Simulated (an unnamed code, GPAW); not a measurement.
## Work function of Na/W(110) at several levels

Aim: the work function of both faces of Na/W(110), and its spread over functionals and bases.

Method: unnamed-code plane waves; slab in vacuum with a dipole correction, relaxation, in the first sound run; inputs show where later runs differ, in GPAW 26.7.0 and the unnamed code.

### 1. Starting point

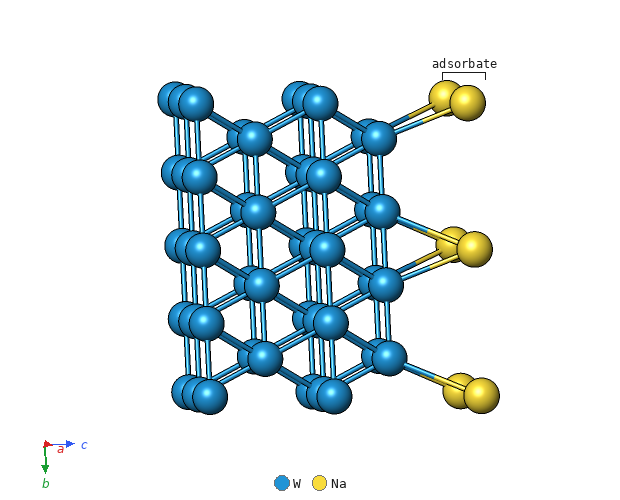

The cell as given, from the side, with the c axis across the page (tungsten blue, sodium yellow). 1×2×1 cells are drawn. Some periodic images of atoms are drawn too.

The cell holds 17 atoms: 16 W and 1 Na. Its edges and angles: a = 5.473 Å, b = 5.473 Å, c = 27.764 Å, α = 90.0°, β = 90.0°, γ = 70.5°. Vacuum lies along c.

### 2. Relaxation

Forces are removed first; all later runs use this geometry. The lowest 8 atoms are held at bulk positions and keep their forces.

input.yaml

```yaml
crystal:
  lattice:
    - [4.4689148571, -3.16, 0.0]
    - [4.4689148571, 3.16, 0.0]
    - [0.0, 0.0, 27.7635579009]
  atoms:
    - { symbol: W, position: [0.0, 0.0, 0.3241659456] }
    - { symbol: W, position: [0.25, 0.25, 0.4046476128] }
    - { symbol: W, position: [0.0, 0.0, 0.4851292801] }
    - { symbol: W, position: [0.25, 0.25, 0.5656109473] }
    - { symbol: W, position: [0.0, 0.5, 0.3241659456] }
    - { symbol: W, position: [0.25, 0.75, 0.4046476128] }
    - { symbol: W, position: [0.0, 0.5, 0.4851292801] }
    - { symbol: W, position: [0.25, 0.75, 0.5656109473] }
    - { symbol: W, position: [0.5, 0.0, 0.3241659456] }
    - { symbol: W, position: [0.75, 0.25, 0.4046476128] }
    - { symbol: W, position: [0.5, 0.0, 0.4851292801] }
    - { symbol: W, position: [0.75, 0.25, 0.5656109473] }
    - { symbol: W, position: [0.5, 0.5, 0.3241659456] }
    - { symbol: W, position: [0.75, 0.75, 0.4046476128] }
    - { symbol: W, position: [0.5, 0.5, 0.4851292801] }
    - { symbol: W, position: [0.75, 0.75, 0.5656109473] }
    - { symbol: Na, position: [0.0, 0.0, 0.6758340544] }
kpoints:
  mp_grid: { grid: [6, 6, 1] }
hamiltonian:
  xc: pbe
scf:
  occupations: { method: fermi_dirac, width: 0.1 }
efield:
  axis: 3
  dipole_correction: true
  ramp_width: 0.05
relax:
  f_tol: 0.02
  max_steps: 60
  constraints: [{ sites: [0, 1, 4, 5, 8, 9, 12, 13] }]
output:
  write_potential: true
  write_density: true
  volumetric_format: npy
```

Command:

```sh
$ dft run input.yaml --threads 4 --pin off --max-ram 8192MiB --backend cpu --events-out ev --progress --plain --runs-dir out
```

Numbers of over 12 decimals in the logs are rounded to 6 here.

Log:

```text
Engine: dft, aarch64-unknown-linux-gnu
Pseudopotentials: kind: paw
Pseudopotential: W, paw, valence charge 14, recommended cutoff 420 eV (normal), W.paw
Pseudopotential: Na, paw, valence charge 9, recommended cutoff 420 eV (normal), Na.paw
Functional definition: PBE
  parameter kappa = 0.804
  parameter beta = 0.066725
  exchange = pbe_x(kappa = kappa, mu = beta*pi^2/3)
  correlation = pbe_c(beta = beta)
Crystal: 17 atoms, lattice volume = 784.141 Å³
Basis set: ecut = 420 eV, 15341 PW (Γ), exchange–correlation on 80×80×384 points (8 copies of the dense FFT grid, shifted against one another)
Bands: 140, of which v1, the nominal top of the filled ones, is band 117 counted from 1 (116 counted from 0)
Symmetry: 4 space group operations
Space group: Cmm2 (ITA 35), of the structure as read, at distance tolerance 9.2e-5 Å
k-points: 13 of 36
Non-local potential: W, projectors of the file, l = 0: 3, l = 1: 2, l = 2: 2, l = 3: 1
Non-local potential: Na, projectors of the file, l = 0: 3, l = 1: 2, l = 2: 1
PAW form: soft (Blöchl's): semilocal exchange-correlation on the pseudo side does not see the compensation charge
PAW one-centre angular grid: W, 590 points (default); XC on 64 Gauss nodes
PAW one-centre angular grid: Na, 110 points (default); XC on 64 Gauss nodes
Initial density: superposition of atomic densities (neutral atoms: chi_scale 0, normalization atom), corrected by the library's trained network
Initial wavefunctions: pseudopotential atomic-orbital guess
Functional: x = pbe(κ = 0.804, μ = 0.219515), c = pbe(β = 0.066725)
SCF iter   1: F=—  HF=-167633.413672 eV  |F-HF|=—  |Δ(HF+E_count)|=         —  Δρ=1.01e-2  dr2=1.92e1  ethr=1.77e-3  p=0.683 e·Å  D=1.58e-1 V/Å  ΔV_dip=-4.38 eV  dr2_dipole=1.25e1  V_vac-E_F(+/−)=0.87/5.25 eV  ⟨swp⟩=9.4  Hψ=9238  notcnv=0
efield: sawtooth ramp at fractional position 0.9750 (placed from the atoms, in the widest stretch of the axis that holds none; the zero of the levels goes with the place), width 0.0500; the density the first Hamiltonian is built on has a dipole p = 0.683 e·Å; the dipole correction subtracts the counter field D = 1.58e-1 V/Å, which shifts the + side's vacuum level by -4.38 eV against the − side's; the planar-averaged density in the ramp window peaks in size at 1.1e-5 e/Å³
preconditioner: auto → LDOS  [metal: Δε(μ)=0.004 eV  Ē_g=4.460 eV  σ=0.100 eV  W_gap=0.01  n_scr=134 (ndim 8)  ℏωp=13.1 eV  f_vac=0.581  D(μ)=14.22/eV (n_scr^D=82)  β→1.0]
SCF iter   2: F=—  HF=-167632.946277 eV  |F-HF|=—  |Δ(HF+E_count)|=   4.67e-1  Δρ=4.41e-3  dr2=1.40e0  ethr=1.77e-3  p=0.569 e·Å  D=1.31e-1 V/Å  ΔV_dip=-3.65 eV  dr2_dipole=3.15e-4  V_vac-E_F(+/−)=1.26/4.91 eV  ⟨swp⟩=3.8  Hψ=2802  notcnv=0
SCF iter   3: F=—  HF=-167632.879439 eV  |F-HF|=—  |Δ(HF+E_count)|=   6.68e-2  Δρ=1.39e-3  dr2=7.60e-2  ethr=6.00e-4  p=0.523 e·Å  D=1.21e-1 V/Å  ΔV_dip=-3.35 eV  dr2_dipole=1.04e-2  V_vac-E_F(+/−)=1.56/4.91 eV  ⟨swp⟩=2.4  Hψ=2960  notcnv=0
SCF iter   4: F=—  HF=-167632.871885 eV  |F-HF|=—  |Δ(HF+E_count)|=   7.55e-3  Δρ=4.07e-4  dr2=6.26e-3  ethr=3.26e-5  p=0.509 e·Å  D=1.17e-1 V/Å  ΔV_dip=-3.26 eV  dr2_dipole=9.89e-4  V_vac-E_F(+/−)=1.65/4.91 eV  ⟨swp⟩=2.8  Hψ=3181  notcnv=0
SCF iter   5: F=—  HF=-167632.871710 eV  |F-HF|=—  |Δ(HF+E_count)|=   1.75e-4  Δρ=8.84e-5  dr2=1.15e-3  ethr=2.69e-6  p=0.501 e·Å  D=1.16e-1 V/Å  ΔV_dip=-3.21 eV  dr2_dipole=4.82e-4  V_vac-E_F(+/−)=1.70/4.91 eV  ⟨swp⟩=2.5  Hψ=2924  notcnv=0
SCF iter   6: F=—  HF=-167632.871665 eV  |F-HF|=—  |Δ(HF+E_count)|=   4.49e-5  Δρ=2.96e-5  dr2=1.44e-4  ethr=4.96e-7  p=0.494 e·Å  D=1.14e-1 V/Å  ΔV_dip=-3.16 eV  dr2_dipole=1.04e-4  V_vac-E_F(+/−)=1.74/4.91 eV  ⟨swp⟩=2.1  Hψ=2243  notcnv=0
SCF iter   7: F=—  HF=-167632.871668 eV  |F-HF|=—  |Δ(HF+E_count)|=   2.76e-6  Δρ=1.63e-5  dr2=2.07e-5  ethr=6.18e-8  p=0.489 e·Å  D=1.13e-1 V/Å  ΔV_dip=-3.14 eV  dr2_dipole=1.33e-5  V_vac-E_F(+/−)=1.77/4.90 eV  ⟨swp⟩=2.2  Hψ=2356  notcnv=0
SCF iter   8: F=-167632.871669 eV  HF=-167632.871671 eV  |F-HF|=2.53e-6  |Δ(HF+E_count)|=   3.31e-6  Δρ=8.08e-6  dr2=2.43e-6  ethr=4.29e-9  p=0.487 e·Å  D=1.12e-1 V/Å  ΔV_dip=-3.12 eV  dr2_dipole=9.69e-7  V_vac-E_F(+/−)=1.78/4.90 eV  ⟨swp⟩=14.9  Hψ=17797  notcnv=0
SCF 1 converged in 8 iterations: F = -167632.871669 eV  dr2 = 2.43e-6
  Residual-converged pass: ⟨swp⟩=1.0  Hψ=1872  notcnv=0  max |occ|·‖R‖ = 7.1e-9 eV (tolerance 1.0e-8 eV)  dr2=2.43e-6  dr2_onsite=1.24e-8  max |Δocc| = 1.3e-10
  greatest PAW one-centre occupation: 1.000 electrons in one spin orbital (limit 2), on the W atom at site 11 (counted from 0), in its partial waves of l = 0
relax step   1: F+E_penalty+E_count = -167632.87166883 eV  Δ(F+E_penalty+E_count) = +0.000e0 eV  max|allowed force component| = 6.651e-1 eV/Å  Δτ_max = 0.0000 Å  (8 SCF iters, dr2 threshold 1.00e-5 eV, accepted)
Initial density: handed on by an earlier stage of this run
Initial wavefunctions: those handed on with the density
iter 1 solved again at ethr=1.08e-3 eV; its pass at ethr=3.10e-3 eV (dr2=2.53e0 eV) is discarded
SCF iter   1: F=—  HF=-167632.951604 eV  |F-HF|=—  |Δ(HF+E_count)|=         —  Δρ=6.56e-3  dr2=2.55e0  ethr=1.08e-3  p=0.487 e·Å  D=1.12e-1 V/Å  ΔV_dip=-3.12 eV  dr2_dipole=5.32e-1  V_vac-E_F(+/−)=1.81/4.93 eV  ⟨swp⟩=1.3  Hψ=6208  notcnv=0
efield: sawtooth ramp at fractional position 0.9750 (handed on by an earlier solve), width 0.0500; the density the first Hamiltonian is built on has a dipole p = 0.487 e·Å; the dipole correction subtracts the counter field D = 1.12e-1 V/Å, which shifts the + side's vacuum level by -3.12 eV against the − side's; the planar-averaged density in the ramp window peaks in size at 4.2e-6 e/Å³
preconditioner: auto → LDOS  [metal: Δε(μ)=0.015 eV  Ē_g=4.489 eV  σ=0.100 eV  W_gap=0.04  n_scr=134 (ndim 8)  ℏωp=13.1 eV  f_vac=0.579  D(μ)=12.68/eV (n_scr^D=76)  β→1.0]
SCF iter   2: F=—  HF=-167632.891549 eV  |F-HF|=—  |Δ(HF+E_count)|=   6.01e-2  Δρ=3.02e-3  dr2=2.91e-1  ethr=1.08e-3  p=0.491 e·Å  D=1.13e-1 V/Å  ΔV_dip=-3.14 eV  dr2_dipole=3.27e-6  V_vac-E_F(+/−)=1.75/4.89 eV  ⟨swp⟩=3.5  Hψ=2821  notcnv=0
SCF iter   3: F=—  HF=-167632.855164 eV  |F-HF|=—  |Δ(HF+E_count)|=   3.64e-2  Δρ=1.33e-3  dr2=5.81e-2  ethr=1.25e-4  p=0.490 e·Å  D=1.13e-1 V/Å  ΔV_dip=-3.14 eV  dr2_dipole=5.59e-4  V_vac-E_F(+/−)=1.77/4.91 eV  ⟨swp⟩=3.1  Hψ=3670  notcnv=0
SCF iter   4: F=—  HF=-167632.844718 eV  |F-HF|=—  |Δ(HF+E_count)|=   1.04e-2  Δρ=2.30e-4  dr2=1.73e-3  ethr=2.49e-5  p=0.489 e·Å  D=1.13e-1 V/Å  ΔV_dip=-3.13 eV  dr2_dipole=1.21e-4  V_vac-E_F(+/−)=1.77/4.90 eV  ⟨swp⟩=2.6  Hψ=2884  notcnv=0
[...]
SCF 3 converged in 9 iterations: F = -167632.936106 eV  dr2 = 5.21e-8
relax step   3: F+E_penalty+E_count = -167632.93610606 eV  Δ(F+E_penalty+E_count) = -6.444e-2 eV  max|allowed force component| = 6.068e-1 eV/Å  Δτ_max = 0.0567 Å  (9 SCF iters, accepted)
[...]
relax step   4: F+E_penalty+E_count = -167632.99803610 eV  Δ(F+E_penalty+E_count) = -6.193e-2 eV  max|allowed force component| = 4.740e-1 eV/Å  Δτ_max = 0.0975 Å  (5 SCF iters, dr2 threshold 2.30e-5 eV, accepted)
[...]
relax step   5: F+E_penalty+E_count = -167633.05004716 eV  Δ(F+E_penalty+E_count) = -5.201e-2 eV  max|allowed force component| = 1.945e-1 eV/Å  Δτ_max = 0.1466 Å  (5 SCF iters, dr2 threshold 1.00e-4 eV, accepted)
[...]
relax step   6: F+E_penalty+E_count = -167633.05996364 eV  Δ(F+E_penalty+E_count) = -9.916e-3 eV  max|allowed force component| = 1.464e-2 eV/Å  Δτ_max = 0.0866 Å  (5 SCF iters, dr2 threshold 6.36e-6 eV, accepted)
iter 1 solved again at ethr=6.70e-10 eV; its pass at ethr=3.10e-3 eV (dr2=1.56e-6 eV) is discarded
SCF iter   1: F=—  HF=-167633.059983 eV  |F-HF|=—  |Δ(HF+E_count)|=         —  Δρ=8.95e-6  dr2=1.56e-6  ethr=6.70e-10  p=0.480 e·Å  D=1.11e-1 V/Å  ΔV_dip=-3.08 eV  dr2_dipole=2.02e-8  V_vac-E_F(+/−)=1.82/4.89 eV  ⟨swp⟩=1.1  Hψ=4291  notcnv=0
efield: sawtooth ramp at fractional position 0.9750 (handed on by an earlier solve), width 0.0500; the density the first Hamiltonian is built on has a dipole p = 0.480 e·Å; the dipole correction subtracts the counter field D = 1.11e-1 V/Å, which shifts the + side's vacuum level by -3.08 eV against the − side's; the planar-averaged density in the ramp window peaks in size at 3.3e-6 e/Å³
preconditioner: auto → LDOS  [metal: Δε(μ)=0.012 eV  Ē_g=4.507 eV  σ=0.100 eV  W_gap=0.03  n_scr=134 (ndim 8)  ℏωp=13.1 eV  f_vac=0.582  D(μ)=12.84/eV (n_scr^D=76)  β→1.0]
SCF iter   2: F=—  HF=-167633.059965 eV  |F-HF|=—  |Δ(HF+E_count)|=   1.81e-5  Δρ=8.51e-6  dr2=1.69e-6  ethr=6.70e-10  p=0.480 e·Å  D=1.11e-1 V/Å  ΔV_dip=-3.08 eV  dr2_dipole=9.68e-10  V_vac-E_F(+/−)=1.82/4.89 eV  ⟨swp⟩=2.2  Hψ=3184  notcnv=0
SCF iter   3: F=—  HF=-167633.059965 eV  |F-HF|=—  |Δ(HF+E_count)|=   5.57e-8  Δρ=2.21e-6  dr2=1.11e-7  ethr=6.70e-10  p=0.480 e·Å  D=1.11e-1 V/Å  ΔV_dip=-3.08 eV  dr2_dipole=4.68e-10  V_vac-E_F(+/−)=1.82/4.89 eV  ⟨swp⟩=2.1  Hψ=2839  notcnv=0
SCF iter   4: F=-167633.059965 eV  HF=-167633.059965 eV  |F-HF|=1.74e-8  |Δ(HF+E_count)|=   1.71e-8  Δρ=1.29e-6  dr2=2.80e-8  ethr=4.29e-11  p=0.480 e·Å  D=1.11e-1 V/Å  ΔV_dip=-3.08 eV  dr2_dipole=2.82e-10  V_vac-E_F(+/−)=1.82/4.89 eV  ⟨swp⟩=12.2  Hψ=14657  notcnv=0
SCF 7 converged in 4 iterations: F = -167633.059965 eV  dr2 = 2.80e-8
relax step   7: F+E_penalty+E_count = -167633.05996459 eV  Δ(F+E_penalty+E_count) = -9.503e-7 eV  max|allowed force component| = 1.460e-2 eV/Å  Δτ_max = 0.0000 Å  (4 SCF iters, accepted)
NSCF: frozen V_eff on 13 k-points
the band table was solved once a step of the walk had ended and its energy, with any forces and stress, was formed, with the checks that follow a solve (8170 applications of the Hamiltonian). They found nothing against the state; the energy, forces and stress were not computed again (output.eigenvalues in the input reference)
WARN: The output density's exchange-correlation potential varies sharply where the density is thin. Do not read a vacuum level from v_tot or v_xc, or from such a field of the output density. On a cell that repeats whose density bears no net charge and no dipole along the vacuum's axis use v_es (v_loc + v_h of the components); under efield.dipole_correction with no amplitude use v_es + v_field, which holds any externa [...]
SCF converged after 4 iterations
Free energy (F): -167633.059965 eV
Harris-Foulkes:  -167633.059965 eV  (|F-HF|=1.74e-8)
Internal energy: -167632.647726 eV  (E = F + TS)
E sigma→0 (E₀):  -167632.853845 eV
Entropy (-TS):   -0.412238 eV (-24.249 meV/atom)
Fermi energy:    5.327554 eV
Dipole field:    D = 0.110779 V/Å  (p = 0.480052 e·Å, saw-weighted, corrected)
Work function:   Φ+ = 1.8174 eV   Φ− = 4.8930 eV
Levels:          The Fermi level and band energies are counted from a zero that moves with the ramp; work functions are not
--- Per-component energies (eV) ---
  E_band       = -5343.210090
  E_kinetic    = 7291.182124
  E_local      = -361759.530603  (includes V_loc(G=0)·N_el)
  E_nonlocal   = 132.424504
  E_hartree    = 177423.109657
  E_xc         = -4292.886889
  E_vxc        = -3848.154490  (∫ρ·V_xc dr)
  E_paw        = -137262.785713  (= ΣΔE_a)
  E_vpaw       = -2038.643733  (= ΣTr[D̂ρ^β])
  E_aug_tail   = -0.000969  (compensation charges beyond the density's cutoff)
  E_efield     = 0.026590  (sawtooth field / dipole correction)
  E_vefield    = 33.303763  (∫n·V_field dr)
  E_ewald      = 150835.813573
  E_smearing   = -0.412238  (= −TS)
  E_closure    = -0.000000  (closes the sum)
  Σ components = -167633.059965   (vs F -167633.059965, Δ=0.00e0)
--- Forces (eV/Å), atoms counted from 1 ---
  atom   1  W      0.00000000     0.00000000     0.36191546
  atom   2  W     -0.00144326    -0.00000000    -0.35224004
  atom   3  W      0.00000000    -0.00000000    -0.00084034
  atom   4  W      0.00353832    -0.00000000     0.00388709
  atom   5  W      0.00000000     0.00000000     0.36721589
  atom   6  W      0.00000000     0.01753128    -0.37504202
  atom   7  W      0.00000000    -0.00000000    -0.00056233
  atom   8  W      0.00000000    -0.01459562    -0.00073074
  atom   9  W      0.00000000     0.00000000     0.36721589
  atom  10  W      0.00000000    -0.01753128    -0.37504202
  atom  11  W      0.00000000     0.00000000    -0.00056233
  atom  12  W      0.00000000     0.01459562    -0.00073074
  atom  13  W      0.00000000     0.00000000     0.36743952
  atom  14  W      0.00144326    -0.00000000    -0.35224004
  atom  15  W      0.00000000     0.00000000     0.00063765
  atom  16  W     -0.00353832     0.00000000     0.00388709
  atom  17  Na     0.00000000    -0.00000000    -0.01404776
  max |Σ_I F_I| component: 1.60e-4 eV/Å
--- Band table (eV; the first three rows and the last of 13) ---
  k-point 0: bands = [... 113 lower, 5.8878, 5.9410, 6.0158, 6.0426, 6.1932, 6.2511, 6.3980, 6.4581, ... 19 higher]
  k-point 1: bands = [... 113 lower, 5.3466, 5.5229, 5.6033, 5.7926, 6.1371, 6.4317, 6.4785, 6.5285, ... 19 higher]
  k-point 2: bands = [... 113 lower, 4.8099, 4.9018, 5.2509, 5.2962, 5.5520, 5.7823, 6.0202, 6.2783, ... 19 higher]
  k-point 12: bands = [... 113 lower, 4.5515, 4.5526, 4.6405, 4.7779, 4.7971, 4.9309, 4.9559, 5.3929, ... 19 higher]
--- Relaxed structure (7 steps of the walk, 6 accepted, 0 SCFs on fresh bases) ---
  F+E_penalty+E_count = -167633.05996459 eV   max|allowed force component| = 1.460e-2 eV/Å
  atoms:
    - { symbol: W, position: [0.0, 0.0, 0.3241659456] }
    - { symbol: W, position: [0.25, 0.25, 0.4046476128] }
    - { symbol: W, position: [-2.885972941625376e-19, 2.885972941625376e-19, 0.486313] }
    - { symbol: W, position: [0.249064, 0.249064, 0.566479] }
    - { symbol: W, position: [2.7755575615628914e-17, 0.5, 0.3241659456] }
    - { symbol: W, position: [0.25, 0.75, 0.4046476128] }
    - { symbol: W, position: [2.7755575615628914e-17, 0.5, 0.486357] }
    - { symbol: W, position: [0.252272, 0.747728, 0.565245] }
    - { symbol: W, position: [0.5, 2.7755575615628914e-17, 0.3241659456] }
    - { symbol: W, position: [0.75, 0.25, 0.4046476128] }
    - { symbol: W, position: [0.5, 2.7755575615628914e-17, 0.486357] }
    - { symbol: W, position: [0.747728, 0.252272, 0.565245] }
    - { symbol: W, position: [0.5, 0.5, 0.3241659456] }
    - { symbol: W, position: [0.75, 0.75, 0.4046476128] }
    - { symbol: W, position: [0.5, 0.5, 0.485985] }
    - { symbol: W, position: [0.750936, 0.750936, 0.566479] }
    - { symbol: Na, position: [3.4024157708187058e-18, -3.4024157708187058e-18, 0.661882] }
```

Elapsed: 8.2 min, on 4 threads of Arm Neoverse N1, shared host; peak memory 2.6 GiB.

Step by step:

```
step  energy less that of the first step (eV)  largest force component (eV/Å)
   1                                   0.0000                          0.6651
   2                                   0.0264                          1.0818
   3                                  -0.0644                          0.6068
   4                                  -0.1264                          0.4741
   5                                  -0.1784                          0.1945
   6                                  -0.1883                          0.0146
   7                                  -0.1883                          0.0146
```

Relaxation step 2 was tried and not accepted.

Forces are held to the 4 operations that the run works with; a distortion that breaks them can't arise in this run.

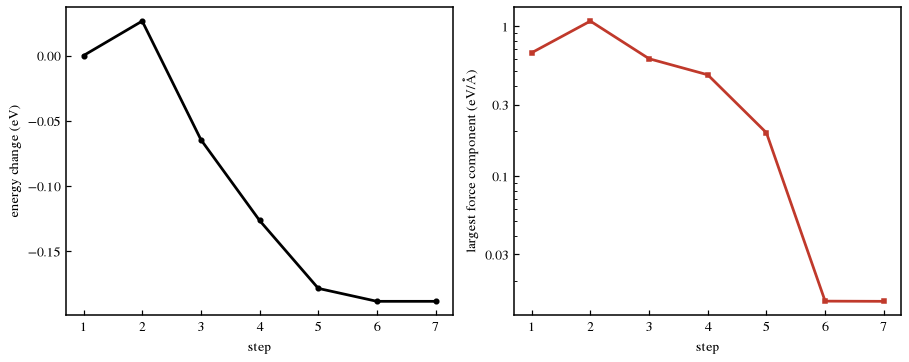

Energy and largest force along the relaxation.

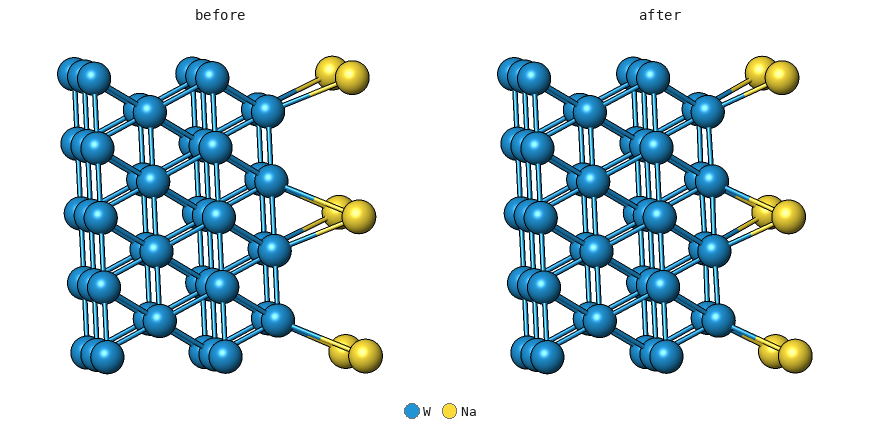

Before and after, at one scale.

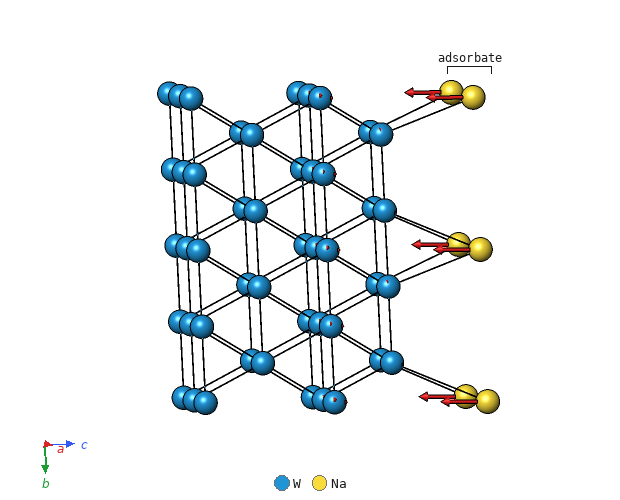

Displacements in the relaxation, exaggerated; the longest in the cell stands for 0.39 Å. 1×2×1 cells are drawn. Some periodic images of atoms are drawn too.

The atoms that moved most (Å):

| atom | dx | dy | dz | length |
| --- | --- | --- | --- | --- |
| Na17 | 0.000 | 0.000 | -0.387 | 0.387 |
| W7 | 0.000 | 0.000 | 0.034 | 0.034 |
| W11 | 0.000 | 0.000 | 0.034 | 0.034 |
| W3 | 0.000 | 0.000 | 0.033 | 0.033 |
| W4 | -0.008 | 0.000 | 0.024 | 0.026 |
| W16 | 0.008 | 0.000 | 0.024 | 0.026 |
| W15 | 0.000 | 0.000 | 0.024 | 0.024 |
| W12 | 0.000 | 0.014 | -0.010 | 0.018 |

The relaxed structure:

```
W Na
1.0
     4.46891   -3.16000    0.00000
     4.46891    3.16000    0.00000
     0.00000    0.00000   27.76356
W Na
16 1
Cartesian
  0.0000 0.0000 9.0000
  2.2345 0.0000 11.2345
  0.0000 0.0000 13.5018
  2.2261 0.0000 15.7275
  2.2345 1.5800 9.0000
  4.4689 1.5800 11.2345
  2.2345 1.5800 13.5030
  4.4689 1.5656 15.6932
  2.2345 -1.5800 9.0000
  4.4689 -1.5800 11.2345
  2.2345 -1.5800 13.5030
  4.4689 -1.5656 15.6932
  4.4689 0.0000 9.0000
  6.7034 0.0000 11.2345
  4.4689 0.0000 13.4927
  6.7117 0.0000 15.7275
  0.0000 0.0000 18.3762
```

This step gave:

- free energy: -167633.0600 eV
- smearing term TS: 0.4122 eV
- symmetry operations: 4
- upper work function: 1.817 eV
- lower work function: 4.893 eV
- dipole along the normal: 0.4801 e·Å
- dipole field: 0.1108 V/Å
- vacuum level above: 7.145 eV
- vacuum level below: 10.22 eV

[end of part 1 of 3]

[Logs are printed without paths, hosts, clocks, repeated set-up lines and the standing remarks that a program may print on its own settings, such as how far it seeks lower states.]

[Hosts, paths, dates, database ids (printed as entryN), source tags and the programs' standing remarks are cut or masked in the printed files.]
